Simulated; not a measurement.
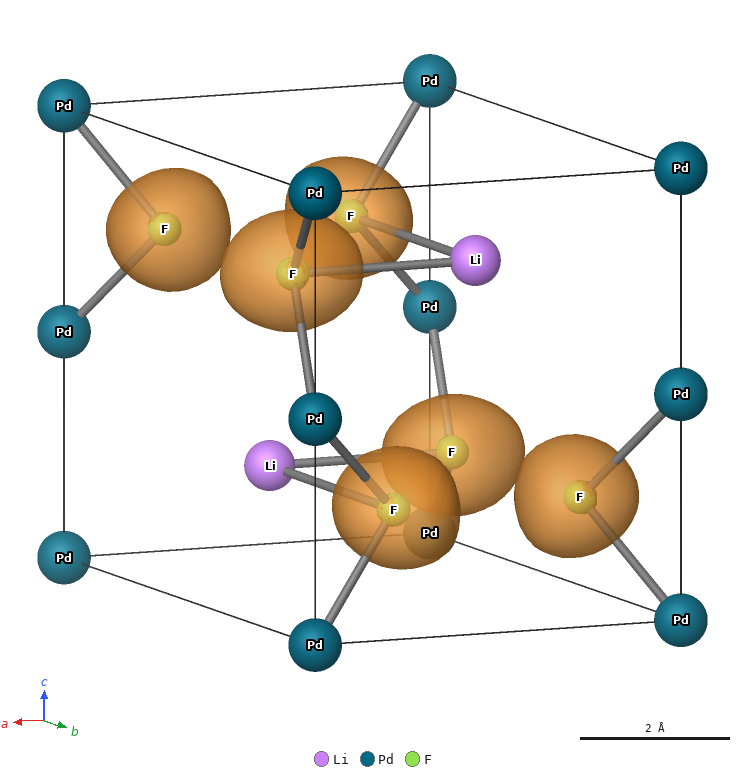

Figure 1: LiPdF3. Isosurface of the ELF at 0.6 (orange), seen at an oblique angle. Core shells and regions of very low density are left out. Sticks mark near contacts.

Space group P6₃/mmc; a cell that goes back to a database of computed crystals (as listed there, or changed since), not necessarily the ambient phase; started from the KVCl3-194 prototype, which need not be the ambient phase.

The calculation used DFT, PBEsol, plane waves, PAW.

> Where are the electrons localised?

The surface consists of six regions wrapped around F (the valence shell of each), counted in one cell of 10 atoms. Regions shared between cells count once. Along the contacts the grid gives the following. Pd–F (2.14 Å): the ELF peaks at about 0.80 in the valence shell of F, 0.6 Å from its nucleus, and drops to about 0.10 between the two atoms; no localised pair shows between them. Li–F (2.52 Å): the ELF is about 0.20 at the midpoint (no localised pair shows between them).

Time and hardware: the PBEsol relaxation behind this (10 atoms in its input) took 57 s on 4 threads of Arm Neoverse V2, with a peak memory of 0.58 GiB. The host was shared, and the program was a development build.
